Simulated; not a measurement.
# Sr3Hg: a trial structure relaxed, part 2 of 4

Where does Sr3Hg go from the start given, anti-AlF3 type (R-3c, No. 167)?

DFT PBE, scalar-relativistic, plane waves, PAW. Earlier steps stand in the parts before.

## (3) Coarse relaxation

The input, input.yaml:

```yaml
crystal:
  lattice:
    - [3.9862965674, 2.3014893961, 6.7084740374]
    - [-3.9862965674, 2.3014893961, 6.7084740374]
    - [0.0, -4.6029787924, 6.7084740374]
  atoms:
    - { symbol: Sr, position: [0.1775, 0.3225, 0.75] }
    - { symbol: Sr, position: [0.75, 0.1775, 0.3225] }
    - { symbol: Sr, position: [0.3225, 0.75, 0.1775] }
    - { symbol: Sr, position: [0.8225, 0.6775, 0.25] }
    - { symbol: Sr, position: [0.25, 0.8225, 0.6775] }
    - { symbol: Sr, position: [0.6775, 0.25, 0.8225] }
    - { symbol: Hg, position: [0.5, 0.5, 0.5] }
    - { symbol: Hg, position: [0.0, 0.0, 0.0] }
basis:
  ecutwfc: 420
kpoints:
  mp_grid: { grid: [3, 3, 3] }
hamiltonian:
  xc: pbe
scf:
  occupations: { method: gaussian, width: 0.1 }
  lower_state_search: "off"
output:
  forces: true
  stress: true
  eigenvalues: true
relax:
  adjacent_minimum: "off"
  f_tol: 0.04
  max_steps: 70
  cell: { stress_tol: 0.4 }
```

Started as:

```
$ dft run input.yaml --threads 1 --pin off --max-ram 2560MiB --backend cpu --events-out ev --progress --plain --runs-dir out
```

The program printed:

```text
Warning: RAYON_NUM_THREADS=1 ignored (pool sized by the plan → 1); use --threads N
Engine: dft, x86_64-unknown-linux-gnu
Pseudopotentials: kind: paw
Pseudopotential: Sr, paw, valence charge 10, recommended cutoff 420 eV (normal), Sr.paw
Pseudopotential: Hg, paw, valence charge 20, recommended cutoff 420 eV (normal), Hg.paw
Functional definition: PBE
  parameter kappa = 0.804
  parameter beta = 0.06672455060314922
  exchange = pbe_x(kappa = kappa, mu = beta*pi^2/3)
  correlation = pbe_c(beta = beta)
Crystal: 8 atoms, lattice volume = 369.278 Å³
Basis set: ecut = 420 eV, 7187 PW (Γ), exchange–correlation on 120×120×120 points (8 copies of the dense FFT grid, shifted against one another)
Bands: 60, of which v1, the nominal top of the filled ones, is band 50 counted from 1 (49 counted from 0)
Symmetry: 12 space group operations
Space group: R-3c (ITA 167), of the structure as read, at distance tolerance 7.2e-5 Å
k-points: 6 of 27
Non-local potential: Sr, projectors of the file, l = 0: 3, l = 1: 2, l = 2: 2
Non-local potential: Hg, projectors of the file, l = 0: 3, l = 1: 2, l = 2: 2, l = 3: 1
PAW form: soft (Blöchl's): semilocal exchange-correlation on the pseudo side does not see the compensation charge
PAW one-centre angular grid: Sr, 110 points (default); XC on 64 Gauss nodes
PAW one-centre angular grid: Hg, 590 points (default); XC on 64 Gauss nodes
Initial density: superposition of atomic densities (neutral atoms: chi_scale 0, normalization atom), corrected by the library's trained network
Initial wavefunctions: pseudopotential atomic-orbital guess
Functional: x = pbe(κ = 0.804, μ = 0.2195149727645171), c = pbe(β = 0.06672455060314922)
SCF iter   1: F=—  HF=-48890.852596 eV  |F-HF|=—  |Δ(HF+E_count)|=         —  Δρ=1.87e-3  dr2=3.27e-2  ethr=1.77e-3  ⟨swp⟩=12.3  Hψ=1894  notcnv=0
preconditioner: auto → LDOS  [metal: Δε(μ)=0.090 eV  Ē_g=6.562 eV  σ=0.100 eV  W_gap=0.46  n_scr=58 (ndim 8)  ℏωp=11.6 eV  f_vac=0.013  D(μ)=10.05/eV (n_scr^D=64)  β→1.0]
SCF iter   2: F=—  HF=-48890.865907 eV  |F-HF|=—  |Δ(HF+E_count)|=   1.33e-2  Δρ=6.74e-4  dr2=2.39e-3  ethr=3.27e-5  ⟨swp⟩=3.0  Hψ=727  notcnv=0
preconditioner: auto → Kerker (q_TF=auto, 2.194 Å⁻¹)  [metal: Δε(μ)=0.060 eV  Ē_g=6.592 eV  σ=0.100 eV  W_gap=0.32  n_scr=58 (ndim 8)  ℏωp=11.6 eV  f_vac=0.006  D(μ)=10.52/eV (n_scr^D=64)  β→0.5]
SCF iter   3: F=—  HF=-48890.866156 eV  |F-HF|=—  |Δ(HF+E_count)|=   2.49e-4  Δρ=3.51e-4  dr2=9.39e-4  ethr=2.39e-6  ⟨swp⟩=1.7  Hψ=351  notcnv=0
SCF iter   4: F=—  HF=-48890.866346 eV  |F-HF|=—  |Δ(HF+E_count)|=   1.90e-4  Δρ=1.07e-4  dr2=9.79e-5  ethr=9.39e-7  ⟨swp⟩=2.0  Hψ=416  notcnv=0
SCF iter   5: F=—  HF=-48890.866209 eV  |F-HF|=—  |Δ(HF+E_count)|=   1.38e-4  Δρ=5.09e-5  dr2=1.60e-5  ethr=9.79e-8  ⟨swp⟩=2.0  Hψ=631  notcnv=0
SCF iter   6: F=—  HF=-48890.866209 eV  |F-HF|=—  |Δ(HF+E_count)|=   3.73e-7  Δρ=1.77e-5  dr2=2.36e-6  ethr=1.60e-8  ⟨swp⟩=2.2  Hψ=574  notcnv=0
SCF iter   7: F=—  HF=-48890.866209 eV  |F-HF|=—  |Δ(HF+E_count)|=   3.93e-8  Δρ=5.42e-6  dr2=2.44e-7  ethr=2.36e-9  ⟨swp⟩=2.0  Hψ=442  notcnv=0
SCF iter   8: F=-48890.866209 eV  HF=-48890.866209 eV  |F-HF|=2.87e-9  |Δ(HF+E_count)|=   1.61e-8  Δρ=1.70e-6  dr2=2.90e-8  ethr=1.00e-10  ⟨swp⟩=13.2  Hψ=1635  notcnv=0
SCF 1 converged in 8 iterations: F = -48890.866209 eV  dr2 = 2.90e-8
relax step   1: F+E_penalty+E_count = -48890.86620922 eV  Δ(F+E_penalty+E_count) = +0.000e0 eV  max|allowed force component| = 7.543e-1 eV/Å  Δτ_max = 0.0000 Å  P = +6.714 GPa  Ω = 369.278 Å³  (8 SCF iters, dr2 threshold 1.00e-7 eV, accepted)
Crystal: 8 atoms, lattice volume = 423.131 Å³
Basis set: ecut = 420 eV, 8237 PW (Γ), exchange–correlation on 120×120×120 points (8 copies of the dense FFT grid, shifted against one another)
Initial density: handed on by an earlier stage of this run
Initial wavefunctions: those handed on with the density
iter 1 solved again at ethr=5.67e-4 eV; its pass at ethr=3.10e-3 eV (dr2=5.67e-1 eV) is discarded
SCF iter   1: F=—  HF=-48892.953762 eV  |F-HF|=—  |Δ(HF+E_count)|=         —  Δρ=8.37e-3  dr2=5.68e-1  ethr=5.67e-4  ⟨swp⟩=1.0  Hψ=2167  notcnv=0
preconditioner: auto → Kerker (q_TF=auto, 2.145 Å⁻¹)  [metal: Δε(μ)=0.044 eV  Ē_g=6.657 eV  σ=0.100 eV  W_gap=0.24  n_scr=64 (ndim 8)  ℏωp=10.8 eV  f_vac=0.000  D(μ)=15.67/eV (n_scr^D=118)]
SCF iter   2: F=—  HF=-48892.812762 eV  |F-HF|=—  |Δ(HF+E_count)|=   1.41e-1  Δρ=3.98e-3  dr2=1.08e-1  ethr=5.67e-4  ⟨swp⟩=2.0  Hψ=488  notcnv=0
SCF iter   3: F=—  HF=-48892.786328 eV  |F-HF|=—  |Δ(HF+E_count)|=   2.64e-2  Δρ=1.43e-3  dr2=1.39e-2  ethr=1.08e-4  ⟨swp⟩=2.0  Hψ=519  notcnv=0
SCF iter   4: F=—  HF=-48892.785732 eV  |F-HF|=—  |Δ(HF+E_count)|=   5.96e-4  Δρ=4.03e-4  dr2=1.42e-3  ethr=1.39e-5  ⟨swp⟩=3.0  Hψ=679  notcnv=0
SCF iter   5: F=—  HF=-48892.785823 eV  |F-HF|=—  |Δ(HF+E_count)|=   9.13e-5  Δρ=1.36e-4  dr2=1.17e-4  ethr=1.42e-6  ⟨swp⟩=3.0  Hψ=615  notcnv=0
SCF iter   6: F=—  HF=-48892.785722 eV  |F-HF|=—  |Δ(HF+E_count)|=   1.01e-4  Δρ=3.94e-5  dr2=1.95e-5  ethr=1.17e-7  ⟨swp⟩=2.0  Hψ=565  notcnv=0
SCF iter   7: F=—  HF=-48892.785726 eV  |F-HF|=—  |Δ(HF+E_count)|=   3.68e-6  Δρ=1.91e-5  dr2=4.90e-6  ethr=1.95e-8  ⟨swp⟩=2.0  Hψ=387  notcnv=0
SCF iter   8: F=-48892.785726 eV  HF=-48892.785726 eV  |F-HF|=2.61e-9  |Δ(HF+E_count)|=   4.94e-8  Δρ=6.11e-6  dr2=4.54e-7  ethr=8.00e-10  ⟨swp⟩=10.2  Hψ=2002  notcnv=0
SCF 2 converged in 8 iterations: F = -48892.785726 eV  dr2 = 4.54e-7
relax step   2: F+E_penalty+E_count = -48892.78572616 eV  Δ(F+E_penalty+E_count) = -1.920e0 eV  max|allowed force component| = 4.406e-1 eV/Å  Δτ_max = 0.1543 Å  P = +1.873 GPa  Ω = 423.131 Å³  energy of the carried Pulay correction = -2.858e-3 eV  (8 SCF iters, dr2 threshold 8.00e-7 eV, accepted)
Crystal: 8 atoms, lattice volume = 435.896 Å³
Basis set: ecut = 420 eV, 8525 PW (Γ), exchange–correlation on 120×120×120 points (8 copies of the dense FFT grid, shifted against one another)
iter 1 solved again at ethr=3.16e-4 eV; its pass at ethr=3.10e-3 eV (dr2=3.16e-1 eV) is discarded
SCF iter   1: F=—  HF=-48893.415407 eV  |F-HF|=—  |Δ(HF+E_count)|=         —  Δρ=5.96e-3  dr2=3.12e-1  ethr=3.16e-4  ⟨swp⟩=1.0  Hψ=1903  notcnv=0
preconditioner: auto → Kerker (q_TF=auto, 2.135 Å⁻¹)  [metal: Δε(μ)=0.032 eV  Ē_g=6.066 eV  σ=0.100 eV  W_gap=0.18  n_scr=64 (ndim 8)  ℏωp=10.7 eV  f_vac=0.000  D(μ)=12.95/eV (n_scr^D=100)]
SCF iter   2: F=—  HF=-48893.363414 eV  |F-HF|=—  |Δ(HF+E_count)|=   5.20e-2  Δρ=3.31e-3  dr2=1.05e-1  ethr=3.12e-4  ⟨swp⟩=1.0  Hψ=360  notcnv=0
SCF iter   3: F=—  HF=-48893.345719 eV  |F-HF|=—  |Δ(HF+E_count)|=   1.77e-2  Δρ=6.35e-4  dr2=1.25e-3  ethr=1.05e-4  ⟨swp⟩=2.2  Hψ=580  notcnv=0
SCF iter   4: F=—  HF=-48893.346248 eV  |F-HF|=—  |Δ(HF+E_count)|=   5.28e-4  Δρ=2.25e-4  dr2=3.36e-4  ethr=1.25e-6  ⟨swp⟩=3.7  Hψ=702  notcnv=0
SCF iter   5: F=—  HF=-48893.346273 eV  |F-HF|=—  |Δ(HF+E_count)|=   2.57e-5  Δρ=8.26e-5  dr2=8.63e-5  ethr=3.36e-7  ⟨swp⟩=2.0  Hψ=400  notcnv=0
SCF iter   6: F=—  HF=-48893.346291 eV  |F-HF|=—  |Δ(HF+E_count)|=   1.77e-5  Δρ=3.67e-5  dr2=1.72e-5  ethr=8.63e-8  ⟨swp⟩=2.0  Hψ=471  notcnv=0
SCF iter   7: F=—  HF=-48893.346290 eV  |F-HF|=—  |Δ(HF+E_count)|=   1.61e-6  Δρ=1.61e-5  dr2=1.41e-6  ethr=1.72e-8  ⟨swp⟩=2.0  Hψ=579  notcnv=0
SCF iter   8: F=-48893.346290 eV  HF=-48893.346290 eV  |F-HF|=6.88e-9  |Δ(HF+E_count)|=   2.97e-8  Δρ=3.23e-6  dr2=1.10e-7  ethr=8.00e-10  ⟨swp⟩=9.3  Hψ=1658  notcnv=0
SCF 3 converged in 8 iterations: F = -48893.346290 eV  dr2 = 1.10e-7
relax step   3: F+E_penalty+E_count = -48893.34628955 eV  Δ(F+E_penalty+E_count) = -5.606e-1 eV  max|allowed force component| = 3.085e-1 eV/Å  Δτ_max = 0.1949 Å  P = +0.373 GPa  Ω = 435.896 Å³  energy of the carried Pulay correction = -3.479e-3 eV  (8 SCF iters, dr2 threshold 8.00e-7 eV, accepted)
[... 12 lines left out ...]
relax step   4: F+E_penalty+E_count = -48893.66881845 eV  Δ(F+E_penalty+E_count) = -3.225e-1 eV  max|allowed force component| = 1.900e-1 eV/Å  Δτ_max = 0.1920 Å  P = -0.360 GPa  Ω = 432.702 Å³  energy of the carried Pulay correction = -3.326e-3 eV  (7 SCF iters, dr2 threshold 8.00e-7 eV, accepted)
[... 13 lines left out ...]
relax step   5: F+E_penalty+E_count = -48893.95215520 eV  Δ(F+E_penalty+E_count) = -2.833e-1 eV  max|allowed force component| = 8.551e-2 eV/Å  Δτ_max = 0.2000 Å  P = -0.235 GPa  Ω = 407.530 Å³  energy of the carried Pulay correction = -2.070e-3 eV  (8 SCF iters, dr2 threshold 8.00e-7 eV, accepted)
[... 13 lines left out ...]
relax step   6: F+E_penalty+E_count = -48893.92822618 eV  Δ(F+E_penalty+E_count) = +2.393e-2 eV  max|allowed force component| = 2.389e-1 eV/Å  Δτ_max = 0.1951 Å  P = +0.382 GPa  Ω = 380.077 Å³  energy of the carried Pulay correction = -6.058e-4 eV  (8 SCF iters, dr2 threshold 5.18e-7 eV, rejected (line search))
[... 15 lines left out ...]
relax step   7: F+E_penalty+E_count = -48894.01400245 eV  Δ(F+E_penalty+E_count) = -6.185e-2 eV  max|allowed force component| = 2.637e-2 eV/Å  Δτ_max = 0.0608 Å  P = +0.003 GPa  Ω = 396.588 Å³  energy of the carried Pulay correction = -1.499e-3 eV  (10 SCF iters, accepted)
Initial wavefunctions: pseudopotential atomic-orbital guess (no wavefunctions were taken with the density)
iter 1 solved again at ethr=1.61e-6 eV; its pass at ethr=3.10e-3 eV (dr2=1.61e-3 eV) is discarded
SCF iter   1: F=—  HF=-48894.014048 eV  |F-HF|=—  |Δ(HF+E_count)|=         —  Δρ=2.07e-4  dr2=6.62e-6  ethr=1.61e-6  ⟨swp⟩=4.5  Hψ=2989  notcnv=0
eigensolver tolerance schedule: the retry pair's looser diagonalisation over-reported the residual by 242.49 of it (diagonalisation noise at 0.14 of the residual, at the tolerance the schedule requests for it); recorded, not acted on — ethr = c·dr2/N_el stays at c = 1.0e-1
preconditioner: auto → Kerker (q_TF=auto, 2.169 Å⁻¹)  [metal: Δε(μ)=0.029 eV  Ē_g=6.012 eV  σ=0.100 eV  W_gap=0.16  n_scr=64 (ndim 8)  ℏωp=11.2 eV  f_vac=0.000  D(μ)=12.92/eV (n_scr^D=88)]
SCF iter   2: F=—  HF=-48894.015430 eV  |F-HF|=—  |Δ(HF+E_count)|=   1.38e-3  Δρ=1.05e-4  dr2=1.41e-6  ethr=6.62e-9  ⟨swp⟩=2.5  Hψ=642  notcnv=0
SCF iter   3: F=—  HF=-48894.016002 eV  |F-HF|=—  |Δ(HF+E_count)|=   5.72e-4  Δρ=8.01e-6  dr2=3.08e-8  ethr=1.41e-9  ⟨swp⟩=2.8  Hψ=697  notcnv=0
SCF iter   4: F=—  HF=-48894.016005 eV  |F-HF|=—  |Δ(HF+E_count)|=   2.79e-6  Δρ=8.64e-7  dr2=6.44e-9  ethr=5.12e-12  ⟨swp⟩=10.0  Hψ=1688  notcnv=0
SCF iter   5: F=-48894.016005 eV  HF=-48894.016005 eV  |F-HF|=2.04e-10  |Δ(HF+E_count)|=   1.36e-9  Δρ=3.71e-7  dr2=1.62e-9  ethr=5.12e-12  ⟨swp⟩=5.0  Hψ=1121  notcnv=0
SCF 8 converged in 5 iterations: F = -48894.016005 eV  dr2 = 1.62e-9
relax step   8: F+E_penalty+E_count = -48894.01600452 eV  Δ(F+E_penalty+E_count) = -2.002e-3 eV  max|allowed force component| = 2.630e-2 eV/Å  Δτ_max = 0.0000 Å  P = +0.008 GPa  Ω = 396.588 Å³  stress off target by 2.38e-1 GPa  SCF on the basis re-selected at this cell (its energy is not comparable with the rows above)  (5 SCF iters)
basis re-selected at this cell: Δ(F+E_penalty+E_count) = -2.002e-3 eV, ΔP = +0.005 GPa vs the last step (what re-selecting the basis moved, of the pressure what is left beyond the Pulay correction that the steps carried, after the strain that the cell walked since its last selection, with what the two solves' SCF thresholds leave and, on support functions, any second-order correction that the steps lacked; it is no measure of the basis error at this ecutwfc). This SCF's stress stands 2.38e-1 GPa from its target on what of the cell is left free (relax.cell.stress_tol is 4.00e-1 GPa) and its largest allowed force component is 2.63e-2 eV/Å (relax.f_tol is 4.00e-2 eV/Å): within both
SCF converged after 5 iterations
Free energy (F): -48894.016005 eV
Harris-Foulkes:  -48894.016005 eV  (|F-HF|=2.04e-10)
Internal energy: -48893.951443 eV  (E = F + TS)
E sigma→0 (E₀):  -48893.983724 eV
Entropy (-TS):   -0.064561 eV (-8.070 meV/atom)
Fermi energy:    5.899653 eV
--- Per-component energies (eV) ---
  E_band       = -1935.136982
  E_kinetic    = 2660.833978
  E_local      = -13595.290317  (includes V_loc(G=0)·N_el)
  E_nonlocal   = 1355.231775
  E_hartree    = 5127.692959
  E_xc         = -1472.068864
  E_vxc        = -1485.111496  (∫ρ·V_xc dr)
  E_paw        = -36055.285233  (= ΣΔE_a)
  E_vpaw       = -1126.189326  (= ΣTr[D̂ρ^β])
  E_aug_tail   = 0.001839  (compensation charges beyond the density's cutoff)
  E_ewald      = -6915.067580
  E_smearing   = -0.064561  (= −TS)
  E_closure    = -0.000000  (closes the sum)
  Σ components = -48894.016005   (vs F -48894.016005, Δ=0.00e0)
--- Forces (eV/Å), atoms counted from 1 ---
  atom   1  Sr    -0.02629905     0.00000000    -0.00000000
  atom   2  Sr     0.01314953    -0.02277565    -0.00000000
  atom   3  Sr     0.01314953     0.02277565     0.00000000
  atom   4  Sr     0.02629905     0.00000000     0.00000000
  atom   5  Sr    -0.01314953     0.02277565     0.00000000
  atom   6  Sr    -0.01314953    -0.02277565    -0.00000000
  atom   7  Hg    -0.00000000     0.00000000     0.00000000
  atom   8  Hg     0.00000000    -0.00000000    -0.00000000
  max |Σ_I F_I| component: 1.21e-17 eV/Å
--- Stress (GPa, compression-positive) ---
       -0.106939       0.000000       0.000000
        0.000000      -0.106939      -0.000000
        0.000000      -0.000000       0.238307
  P = ⅓ Tr σ = 0.0081 GPa (0.081 kbar)
--- Band table (eV; the first three rows and the last of 6) ---
  k-point 0: bands = ["-109.7995", "-109.7995", "-58.2123", "-58.2123", "-58.2087", "-58.2087", "-58.2087", "-58.2087", "-30.7043", "-30.6977", "-30.6969", "-30.6969", "-30.6965", "-30.6965", "-12.7658", "-12.7444", "-12.7444", "-12.7229", "-12.7114", "-12.7106", "-12.7106", "-12.7100", "-12.6982", "-12.6865", "-12.6865", "-12.6719", "-12.6719", "-12.6465", "-12.6465", "-12.6357", "-12.6357", "-12.6310", "-1.7277", "-1.7277", "-1.6513", "-1.6513", "-1.5997", "-1.5925", "-1.5925", "-1.5889", "-1.5840", "-1.5840", "0.1553", "1.0808", "4.2354", "4.3631", "5.0267", "5.0267", "5.7037", "5.7037", "5.8321", "5.8378", "5.9990", "6.0193", "6.0193", "6.7741", "6.7741", "7.0824", "7.7756", "7.7756"]
  k-point 1: bands = ["-109.7995", "-109.7995", "-58.2123", "-58.2123", "-58.2087", "-58.2087", "-58.2087", "-58.2087", "-30.7023", "-30.6987", "-30.6972", "-30.6972", "-30.6969", "-30.6965", "-12.7563", "-12.7510", "-12.7465", "-12.7296", "-12.7184", "-12.7035", "-12.7034", "-12.6881", "-12.6849", "-12.6843", "-12.6793", "-12.6741", "-12.6722", "-12.6667", "-12.6491", "-12.6477", "-12.6400", "-12.6362", "-1.7073", "-1.7059", "-1.6669", "-1.6668", "-1.5975", "-1.5943", "-1.5941", "-1.5922", "-1.5908", "-1.5906", "0.4054", "0.8672", "3.9747", "4.3895", "4.7222", "4.9836", "5.1979", "5.4539", "5.8913", "6.2199", "6.3302", "6.3998", "6.7069", "6.8226", "7.0884", "7.1293", "7.4606", "7.6885"]
  k-point 2: bands = ["-109.7995", "-109.7995", "-58.2123", "-58.2123", "-58.2087", "-58.2087", "-58.2087", "-58.2087", "-30.7019", "-30.6979", "-30.6979", "-30.6978", "-30.6972", "-30.6963", "-12.7500", "-12.7477", "-12.7380", "-12.7264", "-12.7233", "-12.7096", "-12.6988", "-12.6983", "-12.6893", "-12.6835", "-12.6788", "-12.6720", "-12.6715", "-12.6603", "-12.6547", "-12.6463", "-12.6440", "-12.6390", "-1.7280", "-1.6888", "-1.6873", "-1.6509", "-1.6003", "-1.5975", "-1.5973", "-1.5895", "-1.5888", "-1.5806", "0.4354", "0.8882", "3.7238", "4.3855", "4.4589", "5.1449", "5.4178", "5.7652", "5.9423", "5.9737", "6.4601", "6.5412", "6.6257", "6.8556", "6.9498", "7.0225", "7.6107", "7.6140"]
  k-point 5: bands = ["-109.7995", "-109.7995", "-58.2123", "-58.2123", "-58.2087", "-58.2087", "-58.2087", "-58.2087", "-30.7003", "-30.6994", "-30.6988", "-30.6977", "-30.6965", "-30.6963", "-12.7502", "-12.7369", "-12.7318", "-12.7282", "-12.7151", "-12.7096", "-12.7050", "-12.6963", "-12.6961", "-12.6884", "-12.6829", "-12.6729", "-12.6662", "-12.6608", "-12.6513", "-12.6483", "-12.6482", "-12.6441", "-1.7078", "-1.7060", "-1.6698", "-1.6672", "-1.6012", "-1.5982", "-1.5958", "-1.5915", "-1.5871", "-1.5860", "0.6522", "0.6695", "3.7802", "4.0951", "4.5023", "5.0612", "5.5903", "5.9199", "6.0655", "6.0890", "6.3395", "6.5813", "6.8288", "6.8994", "6.9427", "7.1461", "7.2477", "7.4844"]
--- Relaxed structure (7 steps of the walk, 6 accepted, 1 SCFs on fresh bases) ---
  F+E_penalty+E_count = -48894.01600452 eV   max|allowed force component| = 2.630e-2 eV/Å   (the final SCF, on the basis selected at the relaxed cell)
  cell:  # Å, volume = 396.5879 Å³
    - [3.9480155214399963, 2.2793878240317063, 7.344988922770869]
    - [-3.9480155214399963, 2.2793878240317063, 7.344988922770869]
    - [5.1482299507018956e-33, -4.558775648172901, 7.344988922736891]
  atoms:
    - { symbol: Sr, position: [0.07689653140590613, 0.423103468594094, 0.7500000000000001] }
    - { symbol: Sr, position: [0.7500000000000002, 0.07689653140590619, 0.4231034685940941] }
    - { symbol: Sr, position: [0.42310346859409387, 0.7499999999999998, 0.07689653140590613] }
    - { symbol: Sr, position: [0.923103468594094, 0.5768965314059061, 0.2500000000000001] }
    - { symbol: Sr, position: [0.25, 0.923103468594094, 0.5768965314059061] }
    - { symbol: Sr, position: [0.5768965314059061, 0.2500000000000002, 0.923103468594094] }
    - { symbol: Hg, position: [0.5000000000000001, 0.5000000000000001, 0.5] }
    - { symbol: Hg, position: [2.1428454387683446e-19, 2.1725572187927773e-18, -2.386841762694989e-18] }
```

Run time: 41 s. Hardware: 1 thread of Intel Xeon 6975P-C (Granite Rapids), shared host; peak memory 0.65 GiB.

Step by step:

```
step  energy from step 1 (eV/cell)  largest force component (eV/Å)  pressure (GPa)  volume (Å³)
   1                        0.0000                          0.7543            6.71       369.28
   2                       -1.9195                          0.4406            1.87       423.13
   3                       -2.4801                          0.3085            0.37       435.90
   4                       -2.8026                          0.1900           -0.36       432.70
   5                       -3.0859                          0.0855           -0.24       407.53
   6                       -3.0620                          0.2389            0.38       380.08
   7                       -3.1478                          0.0264            0.00       396.59
   8                       -3.1498                          0.0263            0.01       396.59
```

Step 1 is the start. Step 8 repeats the geometry before it on a plane-wave basis chosen anew for that cell, so its energy need not be comparable with the rows above. Step 6 was tried and not accepted.

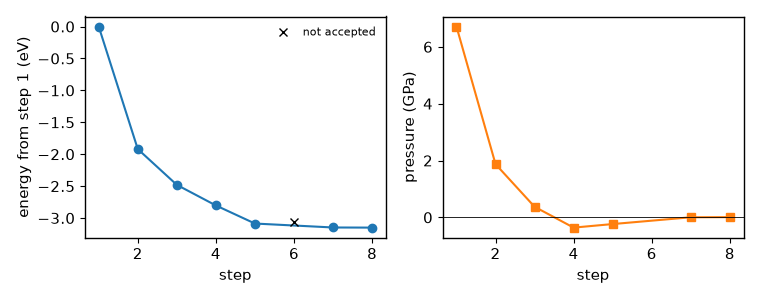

Energy and pressure along the relaxation.

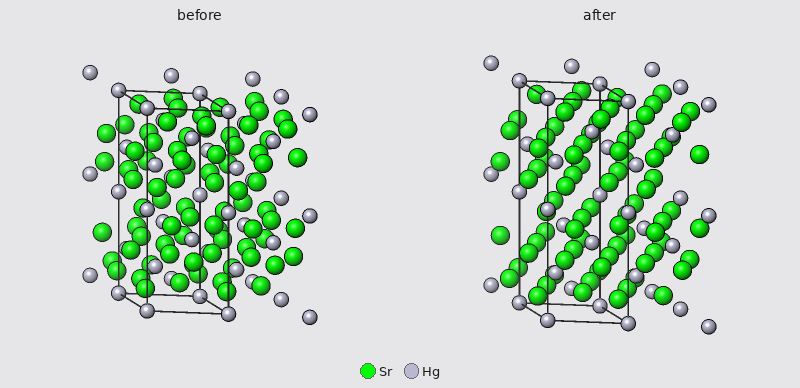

The structure before (left) and after (right) the relaxation, drawn at the same scale.

Lengths and angles in the start's conventional setting:

|  | before | after | change |
| --- | --- | --- | --- |
| a (Å) | 7.973 | 7.896 | -1.0 % |
| b (Å) | 7.973 | 7.896 | -1.0 % |
| c (Å) | 20.125 | 22.035 | +9.5 % |
| volume (Å³/atom) | 46.16 | 49.57 | +7.4 % |
| shortest distance (Å) | 2.906 | 3.230 | +11.2 % |
| space group (0.01 Å) | R-3c | R-3c | same |

Forces and stress were held to the start's 12 operations: a distortion of lower symmetry was not tested.

(Continued in part 3 of 4.)
